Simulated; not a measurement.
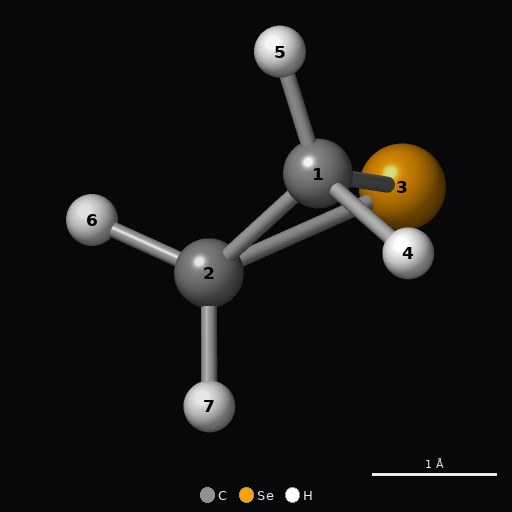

Figure made from data computed with an electronic-structure code.

Atoms carry their numbers in the input. Geometry: relaxed with PBE0-D4/def2-TZVP with one coordinate held away from its value at the minimum.

What are the angles C2–C1–Se3, C2–C1–H4, C2–C1–H5, Se3–C1–H4, Se3–C1–H5, H4–C1–H5, C1–C2–Se3, C1–C2–H6, C1–C2–H7, Se3–C2–H6, Se3–C2–H7, H6–C2–H7, C1–Se3–C2?

```tsv
angle	degrees
C2–C1–Se3	68.7
C2–C1–H4	117.5
C2–C1–H5	120.4
Se3–C1–H4	115.2
Se3–C1–H5	115.8
H4–C1–H5	112.5
C1–C2–Se3	67.4
C1–C2–H6	118.4
C1–C2–H7	118.6
Se3–C2–H6	114.1
Se3–C2–H7	113.8
H6–C2–H7	115.4
C1–Se3–C2	43.9
```

The run behind this (7 atoms in its input) needed 16 s on 2 threads (processor not recorded). The program was a development build.
